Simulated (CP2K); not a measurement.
# C2H4AlCl (SMILES C=[CH][AlH][Cl]) at BLYP-D3(BJ)/DZVP-MOLOPT-SR-GTH (core potential)

Aim: the energy change on altering one bond length of C2H4AlCl at BLYP-D3(BJ)/DZVP-MOLOPT-SR-GTH (core potential), from 2 runs. 

The calculation is run with CP2K 2026.2.

1 further run of the same task is left out (set aside as unsound or not needed). Runs told in other sessions of the task aren't counted.

**1. The system as given**

C2H4AlCl: 8 atoms, total charge 0, spin state singlet. As SMILES, `C=[CH][AlH][Cl]`. Geometry: relaxed at PBE0-D4/def2-TZVP. This is one conformer, not always the lowest.

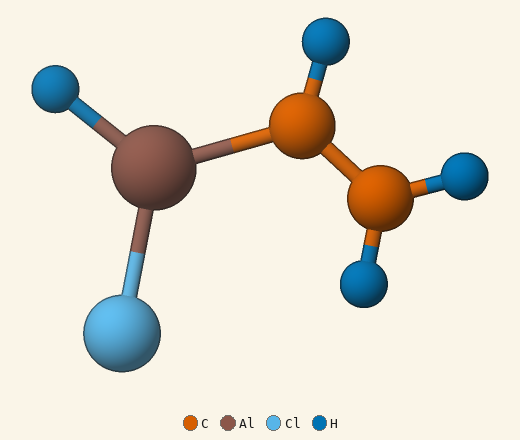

Viewed from a chosen angle; carbon orange, aluminium brown, chlorine blue, hydrogen blue.

**2. A single-point energy at BLYP-D3(BJ)/DZVP-MOLOPT-SR-GTH (core potential)**

Input file molecule.xyz:

```xyz
8

C     -0.360500     1.303800    -0.310600
C      0.455600     0.478900     0.350300
Al     0.279600    -1.437300     0.212700
Cl    -1.264200    -2.156100    -1.022900
H     -1.156200     0.930300    -0.951000
H     -0.276800     2.387000    -0.246600
H      1.226800     0.936000     0.970800
H      1.187800    -2.499800     0.941600
```

Input file calc.inp:

```
&GLOBAL
   PROJECT calc
   RUN_TYPE ENERGY
   PRINT_LEVEL MEDIUM
&END

&FORCE_EVAL
   METHOD QS
   &DFT
      BASIS_SET_FILE_NAME BASIS_MOLOPT
      POTENTIAL_FILE_NAME GTH_POTENTIALS
      &QS
         METHOD GPW
         EPS_DEFAULT 1.0E-10
      &END
      &MGRID
         CUTOFF 400
         REL_CUTOFF 50
         NGRIDS 4
      &END
      &POISSON
         PERIODIC NONE
         POISSON_SOLVER MULTIPOLE
      &END
      ! self-consistent field
      &SCF
         SCF_GUESS ATOMIC
         EPS_SCF 1.0E-06
         MAX_SCF 150
         ADDED_MOS 10
         &DIAGONALIZATION
            ALGORITHM STANDARD
         &END
         &MIXING
            METHOD BROYDEN_MIXING
            ALPHA 0.3
            NBUFFER 8
         &END
      &END
      ! functional
      &XC
         &XC_FUNCTIONAL BLYP
         &END
         &VDW_POTENTIAL
            POTENTIAL_TYPE PAIR_POTENTIAL
            &PAIR_POTENTIAL
               TYPE DFTD3(BJ)
               PARAMETER_FILE_NAME dftd3.dat
               REFERENCE_FUNCTIONAL BLYP
               R_CUTOFF 15
            &END
         &END
      &END
      ! extra output
      &PRINT
         &MOMENTS
            PERIODIC F
            REFERENCE COM
            MAX_MOMENT 1
         &END
         &MO ON
            ENERGIES T
            OCCUPATION_NUMBERS T
            NDIGITS 6
            &EACH
               QS_SCF 0
            &END
            ADD_LAST NUMERIC
         &END
         &HIRSHFELD OFF
         &END
      &END
   &END
   &SUBSYS
      ! box in angstrom
      &CELL
         ABC 9.5 11.9 9
         PERIODIC NONE
      &END
      &TOPOLOGY
         COORD_FILE_NAME molecule.xyz
         COORD_FILE_FORMAT XYZ
         &CENTER_COORDINATES
         &END
      &END
      &KIND C
         BASIS_SET DZVP-MOLOPT-SR-GTH-q4
         POTENTIAL GTH-BLYP-q4
      &END
      &KIND Al
         BASIS_SET DZVP-MOLOPT-SR-GTH-q3
         POTENTIAL GTH-BLYP-q3
      &END
      &KIND Cl
         BASIS_SET DZVP-MOLOPT-SR-GTH-q7
         POTENTIAL GTH-BLYP-q7
      &END
      &KIND H
         BASIS_SET DZVP-MOLOPT-SR-GTH-q1
         POTENTIAL GTH-BLYP-q1
      &END
   &END
&END
```

On the command line:

```bash
$ OMP_NUM_THREADS=1 cp2k.psmp calc.inp > calc.out
```

Log:

```text
CP2K| version string:                                       CP2K version 2026.2
 CP2K| Input file name                                                  calc.inp

 GLOBAL| Basis set file name                                        BASIS_MOLOPT
 GLOBAL| Potential file name                                      GTH_POTENTIALS
 GLOBAL| Coordinate file name                                       molecule.xyz
 GLOBAL| Method name                                                        CP2K
 GLOBAL| Project name                                                       calc
 GLOBAL| Run type                                                         ENERGY
 GLOBAL| FFT library                                                       FFTW3
 GLOBAL| Diagonalization library                                       ScaLAPACK
 GLOBAL| Global print level                                               MEDIUM
 GLOBAL| Total number of message passing processes                             1
 GLOBAL| Number of threads for this process                                    1
 GLOBAL| CPU model name           Intel(R) Xeon(R) Platinum 8259CL CPU @ 2.50GHz

 CELL| Volume [angstrom^3]:                                          1017.450000
 CELL| Vector a [angstrom]:       9.500     0.000     0.000   |a| =     9.500000
 CELL| Vector b [angstrom]:       0.000    11.900     0.000   |b| =    11.900000
 CELL| Vector c [angstrom]:       0.000     0.000     9.000   |c| =     9.000000
 CELL| Angle (b,c), alpha [degree]:                                    90.000000
 CELL| Angle (a,c), beta  [degree]:                                    90.000000
 CELL| Angle (a,b), gamma [degree]:                                    90.000000
 CELL| Numerically orthorhombic:                                             YES
 CELL| Periodicity                                                          NONE

 GENERATE|  Preliminary Number of Bonds generated:                             0
 GENERATE|  Achieved consistency in connectivity generation.

 PW_GRID| Information for grid number                                          1
 PW_GRID| Cutoff [a.u.]                                                     22.5
 PW_GRID| spherical cutoff:                                                   NO
 PW_GRID|   Bounds   1              0      49                Points:          50
 PW_GRID|   Bounds   2              0      49                Points:          50
 PW_GRID|   Bounds   3              0      49                Points:          50
 PW_GRID| Volume element (a.u.^3)  0.5493E-01     Volume (a.u.^3)      6866.0930
 PW_GRID| Grid span                                                    HALFSPACE

 DFT| Spin restricted Kohn-Sham (RKS) calculation                            RKS
 DFT| Multiplicity                                                             1
 DFT| Number of spin states                                                    1
 DFT| Charge                                                                   0
 DFT| Self-interaction correction (SIC)                                       NO
 DFT| Cutoffs: density                                              1.000000E-10
 DFT|          gradient                                             1.000000E-10
 DFT|          tau                                                  1.000000E-10
 DFT|          cutoff_smoothing_range                               0.000000E+00
 DFT| XC density smoothing                                                  NONE
 DFT| XC derivatives                                                          PW

 FUNCTIONAL| BECKE88:
 FUNCTIONAL| LYP:

 vdW POTENTIAL|                                                   Pair Potential
 vdW POTENTIAL|          DFT-D3 (Version 3.1)
 vdW POTENTIAL|          Potential Form: S. Grimme et al, JCP 132: 154104 (2010)
 vdW POTENTIAL|          BJ Damping: S. Grimme et al, JCC 32: 1456 (2011)
 vdW POTENTIAL|          Cutoff Radius [Bohr]:                             28.35
 vdW POTENTIAL|          s6 Scaling Factor:                               1.0000
 vdW POTENTIAL|          a1 Damping Factor:                               0.4298
 vdW POTENTIAL|          s8 Scaling Factor:                               2.6996
 vdW POTENTIAL|          a2 Damping Factor:                               4.2359
 vdW POTENTIAL|          Cutoff for CN calculation:                   0.1000E-05

 QS| Method:                                                                 GPW
 QS| Density plane wave grid type                        NON-SPHERICAL FULLSPACE
 QS| Number of grid levels:                                                    4
 QS| Density cutoff [a.u.]:                                                200.0
 QS| Multi grid cutoff [a.u.]: 1) grid level                               200.0
 QS|                           2) grid level                                66.7
 QS|                           3) grid level                                22.2
 QS|                           4) grid level                                 7.4
 QS| Grid level progression factor:                                          3.0
 QS| Relative density cutoff [a.u.]:                                        25.0
 QS| Interaction thresholds: eps_pgf_orb:                                1.0E-05
 QS|                         eps_filter_matrix:                          0.0E+00
 QS|                         eps_core_charge:                            1.0E-12
 QS|                         eps_rho_gspace:                             1.0E-10
 QS|                         eps_rho_rspace:                             1.0E-10
 QS|                         eps_gvg_rspace:                             1.0E-05
[... 192 lines left out ...]
 Energy components [Hartree]           Total Energy ::           -5.248071285029
[... 1 line left out ...]
                                     Kinetic Energy ::            3.532774211056
[... 2 lines left out ...]
                                        Core Energy ::           -8.436642066311
[... 1 line left out ...]
                                     Coulomb Energy ::            4.640995167705
[... 1 line left out ...]
                       Local Pseudopotential Energy ::          -12.844495678318
[... 22 lines left out ...]
                  Iteration          Convergence                     Energy [au]
[... 7 lines left out ...]
                                        Band Energy ::           -0.558428153892
[... 1 line left out ...]
                                   Potential Energy ::           -2.554131490382
[... 2 lines left out ...]
                                          XC Energy ::           -0.605255956657
[... 1 line left out ...]
                       Total Pseudopotential Energy ::           -3.491812871975
[... 1 line left out ...]
                    Nonlocal Pseudopotential Energy ::            0.469485660522
[... 28 lines left out ...]
 Energy components [Hartree]           Total Energy ::          -14.762153144789
[... 1 line left out ...]
                                     Kinetic Energy ::            5.545919777344
[... 2 lines left out ...]
                                        Core Energy ::          -24.668770998692
[... 1 line left out ...]
                                     Coulomb Energy ::           12.650738792697
[... 1 line left out ...]
                       Local Pseudopotential Energy ::          -33.403208279841
[... 21 lines left out ...]
                  Iteration          Convergence                     Energy [au]
[... 6 lines left out ...]
                                        Band Energy ::           -0.076411041070
[... 1 line left out ...]
                                   Potential Energy ::           -1.146778023480
[... 2 lines left out ...]
                                          XC Energy ::           -0.314218931967
[... 1 line left out ...]
                       Total Pseudopotential Energy ::           -1.238644281395
[... 1 line left out ...]
                    Nonlocal Pseudopotential Energy ::            0.000000000000
[... 22 lines left out ...]
  Decoupling Energy:                                               0.0000534476
[... 3 lines left out ...]
  Decoupling Energy:                                               0.0000547766
[... 3 lines left out ...]
  Decoupling Energy:                                               0.0000966297
[... 3 lines left out ...]
  Decoupling Energy:                                               0.0001146067
[... 3 lines left out ...]
  Decoupling Energy:                                               0.0001265240
[... 3 lines left out ...]
  Decoupling Energy:                                               0.0001280409
[... 3 lines left out ...]
  Decoupling Energy:                                               0.0001277505
[... 3 lines left out ...]
  Decoupling Energy:                                               0.0001276937
[... 3 lines left out ...]
  Decoupling Energy:                                               0.0001276392
[... 3 lines left out ...]
  Decoupling Energy:                                               0.0001276449
[... 2 lines left out ...]
  *** SCF run converged in    19 steps ***

  Electronic density on regular grids:        -22.0000000000        0.0000000000
  Core density on regular grids:               21.9999999976       -0.0000000024
  Total charge density on r-space grids:       -0.0000000023
  Total charge density g-space grids:          -0.0000000023

  Overlap energy of the core charge distribution:               0.00000177752586
  Self energy of the core charge distribution:                -71.69953758379576
  Core Hamiltonian energy:                                     19.31317107042065
  Hartree energy:                                              30.17963730791221
  Exchange-correlation energy:                                 -8.48500233484581
  Dispersion energy:                                           -0.01354243996047

  Total energy:                                               -30.70527220274331

 MO| EIGENVALUES AND OCCUPATION NUMBERS
 MO|
 MO|  Index      Eigenvalue [a.u.]        Eigenvalue [eV]             Occupation
 MO|      1              -0.724747             -19.721367               2.000000
 MO|      2              -0.680846             -18.526765               2.000000
 MO|      3              -0.505318             -13.750406               2.000000
[... 17 lines of this table left out ...]
 MO|     21               0.236293               6.429857               0.000000
 MO| Sum:                                                              22.000000
 MO| E(Fermi):           -0.247011 a.u.         -6.721515 eV
 MO| Band gap:            0.169635 a.u.          4.615998 eV

 !-----------------------------------------------------------------------------!
                     Mulliken Population Analysis

 #  Atom  Element  Kind  Atomic population                           Net charge
       1     C        1          4.077869                             -0.077869
       2     C        1          4.144046                             -0.144046
       3     Al       2          2.653036                              0.346964
[... 4 lines of this table left out ...]
       8     H        4          0.949359                              0.050641
 # Total charge                             22.000000                 -0.000000

 !-----------------------------------------------------------------------------!

 ELECTRIC/MAGNETIC MOMENTS
  Reference Point [Bohr]              8.27759639      9.42826769      7.94050263
  Charges
    Electronic=    -22.00000000    Core=    22.00000000    Total=     0.00000000
  Dipoles are based on the traditional operator.
  Dipole moment [Debye]
    X=  0.9197036E+00 Y=  0.1332136E+01 Z=  0.7390385E+00  Total=      1.7794994

 ENERGY| Total FORCE_EVAL ( QS ) energy [hartree]            -30.705272202743313

 MEMORY| Estimated peak process memory [MiB]                                1605

 -------------------------------------------------------------------------------
 ----                             MULTIGRID INFO                            ----
 -------------------------------------------------------------------------------
 count for grid        1:           9645          cutoff [a.u.]          200.00
 count for grid        2:           9752          cutoff [a.u.]           66.67
 count for grid        3:           5891          cutoff [a.u.]           22.22
 count for grid        4:           1335          cutoff [a.u.]            7.41
 total gridlevel count  :          26623

 -------------------------------------------------------------------------------
 -                                                                             -
 -                                T I M I N G                                  -
 -                                                                             -
 -------------------------------------------------------------------------------
 SUBROUTINE                       CALLS  ASD         SELF TIME        TOTAL TIME
                                MAXIMUM       AVERAGE  MAXIMUM  AVERAGE  MAXIMUM
 CP2K                                 1  1.0    0.158    0.158   43.481   43.481
 qs_energies                          1  2.0    0.000    0.000   42.431   42.431
 scf_env_do_scf                       1  3.0    0.000    0.000   41.380   41.380
 scf_env_do_scf_inner_loop           19  4.0    0.002    0.002   41.380   41.380
 qs_ks_update_qs_env                 19  5.0    0.000    0.000   27.960   27.960
 rebuild_ks_matrix                   19  6.0    0.000    0.000   27.958   27.958
 qs_ks_build_kohn_sham_matrix        19  7.0    0.003    0.003   27.958   27.958
 fft_wrap_pw1pw2                    347 10.1    0.006    0.006   24.341   24.341
 fft_wrap_pw1pw2_200                230 11.4    0.509    0.509   23.567   23.567
 qs_vxc_create                       19  8.0    0.001    0.001   20.223   20.223
 xc_vxc_pw_create                    19  9.0    0.388    0.388   20.222   20.222
 fft3d_s                            348 12.1   14.247   14.247   14.275   14.275
 xc_pw_derive                       114 11.0    0.002    0.002   13.409   13.409
 xc_rho_set_and_dset_create          19 10.0    1.039    1.039   10.483   10.483
 xc_pw_divergence                    19 10.0    0.001    0.001    9.185    9.185
 -------------------------------------------------------------------------------

 -------------------------------------------------------------------------------
```

Wall time 45 s (1 thread of Intel Xeon Platinum 8259CL at 2.50GHz (Skylake/Cascade Lake), shared host); peak memory 1.6 GiB.

(Continued in part 2 of 2.)
